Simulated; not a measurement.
# Ca (dhcp type): how the settings move a single-point run

How sensitive is a single-point run of Ca (dhcp type) to its settings? A reference run comes first, then one run with altered input.

Computed with an electronic-structure code (reference: DFT, PBE, all-electron PAW with datasets made for the crystal, scalar-relativistic, unless a step's input says otherwise).

1 further run of the same task is left out (it didn't finish).

## 1. The system as given

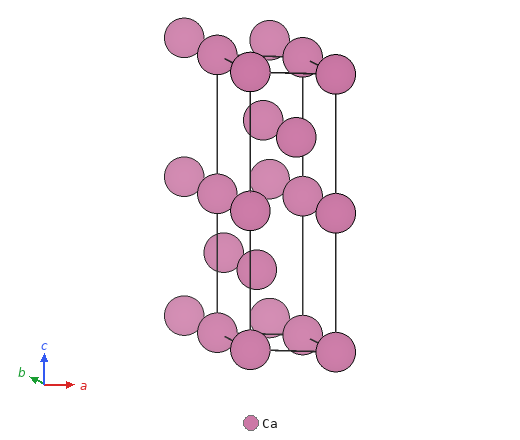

Start, viewed slightly off an axis; calcium pink. 1×2×1 cells are drawn. Atoms on the faces are drawn again on the opposite ones.

Structure file:

```
Ca
1.0
     3.73434    0.00000    0.00000
    -1.86717    3.23403    0.00000
     0.00000    0.00000   12.33220
Ca
4
Direct
  0.00000 0.00000 0.00000
  0.00000 0.00000 0.50000
  0.33333 0.66667 0.25000
  0.66667 0.33333 0.75000
```

## 2. Reference

The input, input.yaml:

```yaml
crystal:
  lattice:
    - [3.7343369133, 0.0, 0.0]
    - [-1.8671684567, 3.2340306332, 0.0]
    - [0.0, 0.0, 12.3321971645]
  atoms:
    - { symbol: Ca, position: [0.0, 0.0, 0.0] }
    - { symbol: Ca, position: [0.0, 0.0, 0.5] }
    - { symbol: Ca, position: [0.3333333333, 0.6666666667, 0.25] }
    - { symbol: Ca, position: [0.6666666667, 0.3333333333, 0.75] }
kpoints:
  mp_grid: { grid: [10, 10, 3] }
scf:
  occupations: { method: fermi_dirac, width: 0.08 }
hamiltonian:
  xc: pbe
  pseudopotentials: { kind: all_electron, datasets: crystal }
output:
  forces: true
  stress: true
  eigenvalues: true
```

Command:

```console
$ dft run input.yaml --threads 1 --pin off --max-ram 3072MiB --backend cpu --events-out ev --progress --plain --runs-dir out
```

Excerpt of the output:

```text
[...]
Basis set: ecut = 200 eV, 995 PW (Γ), exchange–correlation on 36×36×120 points (8 copies of the dense FFT grid, shifted against one another)
[...]
k-points: 28 of 300
[...]
SCF iter   1: F=—  HF=-74057.726047 eV  |F-HF|=—  |Δ(HF+E_count)|=         —  Δρ=9.54e-3  dr2=1.34e-1  ethr=2.69e-4  ⟨swp⟩=12.1  Hψ=5894  notcnv=3
preconditioner: auto → Kerker (q_TF=auto, 2.191 Å⁻¹)  [metal: Δε(μ)=0.020 eV  Ē_g=2.334 eV  σ=0.080 eV  W_gap=0.06  n_scr=26 (ndim 8)  ℏωp=8.6 eV  f_vac=0.000  D(μ)=4.91/eV (n_scr^D=38)]
SCF iter   2: F=—  HF=-74057.754346 eV  |F-HF|=—  |Δ(HF+E_count)|=   2.83e-2  Δρ=6.09e-3  dr2=5.95e-2  ethr=2.69e-4  ⟨swp⟩=2.5  Hψ=1418  notcnv=0  defer=1
[...]
SCF iter   7: F=—  HF=-74057.766035 eV  |F-HF|=—  |Δ(HF+E_count)|=   3.19e-6  Δρ=1.01e-5  dr2=1.80e-7  ethr=6.28e-9  ⟨swp⟩=5.1  Hψ=2444  notcnv=0
SCF iter   8: F=-74057.766035 eV  HF=-74057.766035 eV  |F-HF|=7.87e-9  |Δ(HF+E_count)|=   3.33e-8  Δρ=4.12e-6  dr2=4.00e-8  ethr=4.51e-10  ⟨swp⟩=4.3  Hψ=1592  notcnv=0
[...]
SCF converged after 8 iterations
Free energy (F): -74057.766040 eV
[...]
E sigma→0 (E₀):  -74057.714167 eV
[...]
Fermi energy:    6.226989 eV
[...]
  P = ⅓ Tr σ = 2.7275 GPa (27.275 kbar)
[...]
```

Wall time 6.5 s (1 thread of Intel Xeon 6975P-C (Granite Rapids), shared host); peak memory 0.5 GiB.

## 3. Changing settings: xc_grid 4

input.yaml, as its differences from that of step 2:

```diff
@@ -21 +21,3 @@
   eigenvalues: true
+basis:
+  xc_grid: 4
```

Command:

```console
$ dft run input.yaml --threads 1 --pin off --max-ram 3072MiB --backend cpu --events-out ev --progress --plain --runs-dir out
```

The log of the run:

```text
hamiltonian.pseudopotentials.datasets: crystal makes datasets for this crystal and solves the spheres of its atoms anew in each pass: cutoff 200.0 eV, the density's 800.0 eV; for an error of 0.50 meV an atom under PBE, 2.0 meV for the cell; an energy difference from a run of another recipe may be off by several times the error for the cell, under r2SCAN by more, where some 0.1 meV an atom stays at smaller errors; Ca in spheres of 1.376 Å, 10 of its electrons in bands
band count auto-derived: 26 (N_el = 40.0; filled up to band 20; 24 by the electrons, moments and atoms)
Engine: dft
Pseudopotentials: kind: all_electron
Pseudopotential: Ca, paw, valence charge 10, recommended cutoff 200 eV (normal), Koelling and Harmon's equation, gaussian nucleus
Functional definition: PBE
  parameter kappa = 0.804
  parameter beta = 0.06672455060314922
  exchange = pbe_x(kappa = kappa, mu = beta*pi^2/3)
  correlation = pbe_c(beta = beta)
Crystal: 4 atoms, lattice volume = 148.935 Å³
Basis set: ecut = 200 eV, 995 PW (Γ), exchange–correlation on 72×72×240 points (64 copies of the dense FFT grid, shifted against one another)
Bands: 26, of which v1, the nominal top of the filled ones, is band 20 counted from 1 (19 counted from 0)
Symmetry: 24 space group operations
Space group: P63/mmc (ITA 194), of the structure as read, at distance tolerance 5.3e-5 Å
k-points: 28 of 300
Non-local potential: Ca, projectors of the file, l = 0: 2, l = 1: 2, l = 2: 2
PAW form: soft (Blöchl's): semilocal exchange-correlation on the pseudo side does not see the compensation charge
PAW one-centre angular grid: Ca, 110 points (default); XC on its mesh's 1969 points in the sphere
Initial density: superposition of atomic densities (neutral atoms: chi_scale 0, normalization atom)
Initial wavefunctions: pseudopotential atomic-orbital guess
Functional: x = pbe(κ = 0.804, μ = 0.2195149727645171), c = pbe(β = 0.06672455060314922)
iter 1 solved again at ethr=2.69e-4 eV; its pass at ethr=1.00e-1 eV (dr2=1.08e-1 eV) is discarded
SCF iter   1: F=—  HF=-74057.726060 eV  |F-HF|=—  |Δ(HF+E_count)|=         —  Δρ=9.54e-3  dr2=1.34e-1  ethr=2.69e-4  ⟨swp⟩=12.1  Hψ=5894  notcnv=3
preconditioner: auto → Kerker (q_TF=auto, 2.191 Å⁻¹)  [metal: Δε(μ)=0.020 eV  Ē_g=2.334 eV  σ=0.080 eV  W_gap=0.06  n_scr=26 (ndim 8)  ℏωp=8.6 eV  f_vac=0.000  D(μ)=4.91/eV (n_scr^D=38)]
SCF iter   2: F=—  HF=-74057.754353 eV  |F-HF|=—  |Δ(HF+E_count)|=   2.83e-2  Δρ=6.09e-3  dr2=5.95e-2  ethr=2.69e-4  ⟨swp⟩=2.5  Hψ=1418  notcnv=0  defer=1
iter 3 solved again at ethr=9.91e-6 eV; its pass at ethr=1.49e-4 eV (dr2=3.96e-3 eV) is discarded
SCF iter   3: F=—  HF=-74057.764931 eV  |F-HF|=—  |Δ(HF+E_count)|=   1.06e-2  Δρ=1.36e-3  dr2=4.02e-3  ethr=9.91e-6  ⟨swp⟩=4.0  Hψ=3321  notcnv=0  defer=2
SCF iter   4: F=—  HF=-74057.765684 eV  |F-HF|=—  |Δ(HF+E_count)|=   7.53e-4  Δρ=7.04e-4  dr2=1.10e-3  ethr=9.91e-6  ⟨swp⟩=3.1  Hψ=1434  notcnv=0  defer=1
SCF iter   5: F=—  HF=-74057.766031 eV  |F-HF|=—  |Δ(HF+E_count)|=   3.47e-4  Δρ=1.82e-4  dr2=9.62e-5  ethr=2.76e-6  ⟨swp⟩=4.0  Hψ=1591  notcnv=0
SCF iter   6: F=—  HF=-74057.766032 eV  |F-HF|=—  |Δ(HF+E_count)|=   9.35e-7  Δρ=5.16e-5  dr2=2.53e-6  ethr=2.40e-7  ⟨swp⟩=4.8  Hψ=1834  notcnv=0
SCF iter   7: F=—  HF=-74057.766035 eV  |F-HF|=—  |Δ(HF+E_count)|=   3.17e-6  Δρ=1.02e-5  dr2=1.76e-7  ethr=6.32e-9  ⟨swp⟩=5.1  Hψ=2441  notcnv=0
SCF iter   8: F=-74057.766035 eV  HF=-74057.766035 eV  |F-HF|=7.49e-9  |Δ(HF+E_count)|=   3.44e-8  Δρ=4.12e-6  dr2=3.97e-8  ethr=4.40e-10  ⟨swp⟩=4.3  Hψ=1608  notcnv=0
SCF 1 converged in 8 iterations: F = -74057.766040 eV  dr2 = 3.97e-8
  Residual-converged pass: ⟨swp⟩=5.7  Hψ=2550  notcnv=0  max |occ|·‖R‖ = 6.5e-6 eV (tolerance 6.7e-6 eV)  dr2=3.88e-8  dr2_onsite=7.43e-9  max |Δocc| = 8.0e-9
SCF converged after 8 iterations
Free energy (F): -74057.766040 eV
Harris-Foulkes:  -74057.766040 eV  (|F-HF|=7.49e-9)
Internal energy: -74057.662294 eV  (E = F + TS)
E sigma→0 (E₀):  -74057.714167 eV
Entropy (-TS):   -0.103746 eV (-25.936 meV/atom)
Past the cutoff: the bands carry plane waves up to 1.75 times it, of which those up to 1.5 times it add -0.000489 eV an atom, each by itself; the spheres take 0.000411 eV an atom off the energy for waves past 1.75 times it
By the cutoff:   a pressure is off by up to 0.006 GPa (1.2 times the spheres' own share and the shells' term, over an atom's volume, and 0.004 GPa: a bound that held against runs at twice the plane waves)
Past the cutoffs: a stress includes 0.0019 GPa for waves and charges beyond them, in addition to the slope of what the spheres take
In the spheres:  the bands' charges fall short by 3.7e-7 e at most (sound up to 1e-3)
Fermi energy:    6.226989 eV
--- Per-component energies (eV) ---
  The terms above E_closure are by the made datasets' own strengths, without shells solved beside the bands.
--- Forces (eV/Å), atoms counted from 1 ---
  atom   1  Ca    -0.00000000     0.00000000     0.00000000
  atom   2  Ca    -0.00000000    -0.00000000     0.00000000
  atom   3  Ca     0.00000000    -0.00000000     0.00000000
  atom   4  Ca     0.00000000     0.00000000     0.00000000
  max |Σ_I F_I| component: 8.10e-18 eV/Å
--- Stress (GPa, compression-positive) ---
        2.705544       0.000000       0.000000
        0.000000       2.705544       0.000000
        0.000000       0.000000       2.771409
  P = ⅓ Tr σ = 2.7275 GPa (27.275 kbar)
--- Band table (eV; the first three rows and the last of 28) ---
  k-point 0: bands = ["-35.5403", "-35.5299", "-35.5275", "-35.5170", "-16.6388", "-16.5352", "-16.5338", "-16.4633", "-16.4633", "-16.4508", "-16.4508", "-16.4484", "-16.4484", "-16.4358", "-16.4358", "-16.4275", "1.9522", "3.0558", "3.0575", "5.1171", "6.0938", "7.6457", "7.6603", "8.5956", "8.5956", "8.6363"]
  k-point 1: bands = ["-35.5388", "-35.5346", "-35.5228", "-35.5186", "-16.6250", "-16.5870", "-16.4813", "-16.4615", "-16.4615", "-16.4565", "-16.4565", "-16.4426", "-16.4426", "-16.4420", "-16.4377", "-16.4377", "2.0821", "2.4611", "3.8097", "4.6132", "6.5049", "7.0980", "8.1428", "8.5013", "8.6333", "8.6333"]
  k-point 2: bands = ["-35.5382", "-35.5283", "-35.5259", "-35.5159", "-16.6319", "-16.5374", "-16.5362", "-16.4794", "-16.4684", "-16.4625", "-16.4609", "-16.4547", "-16.4523", "-16.4523", "-16.4385", "-16.4298", "2.1222", "3.2104", "3.2121", "5.2841", "6.0932", "7.6044", "7.6611", "8.3649", "8.4564", "8.4958"]
  k-point 27: bands = ["-35.5117", "-35.5113", "-35.5085", "-35.5082", "-16.6081", "-16.6036", "-16.6016", "-16.5864", "-16.5683", "-16.5642", "-16.5469", "-16.5403", "-16.5003", "-16.4868", "-16.4784", "-16.4743", "5.6280", "5.8227", "6.2199", "6.2899", "6.3968", "6.4884", "6.5483", "6.7750", "7.2004", "7.3020"]
  guard bands above this table: 0 of the run's 26 bands, where the rule asks 3: the bands that hold charge and the lowest empty level above them stay in the table. A level can be missing at the table's top as with no guard band: raise scf.n_extra_bands
```

Wall time 6.8 s (1 thread of Intel Xeon 6975P-C (Granite Rapids), shared host); peak memory 0.53 GiB.

The changed input (numerical grids) leaves the energy the same to the digits printed.

## 4. All runs together

| run | ending | energy change | pressure (GPa) | gap (eV) | force (eV/Å) | cycles | time |
| --- | --- | --- | --- | --- | --- | --- | --- |
| reference | converged | 0 | 2.7 | 0.00 | 0.00 | 8 | 6.5 s |
| 1: xc_grid 4 | converged | 0.0 meV/atom | 2.7 | 0.00 | 0.00 | 8 | 6.8 s |

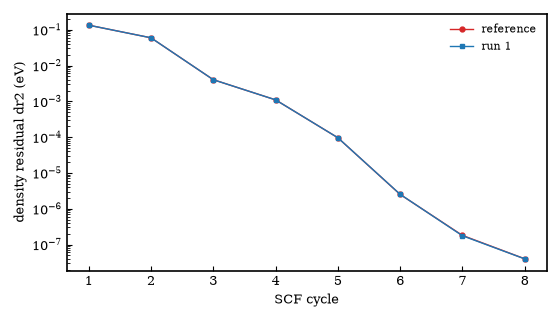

Residual by cycle in the longest SCF loop of each run; runs are numbered as in the table.

**Reading.** The changed input (numerical grids) leaves the energy the same to the digits printed.
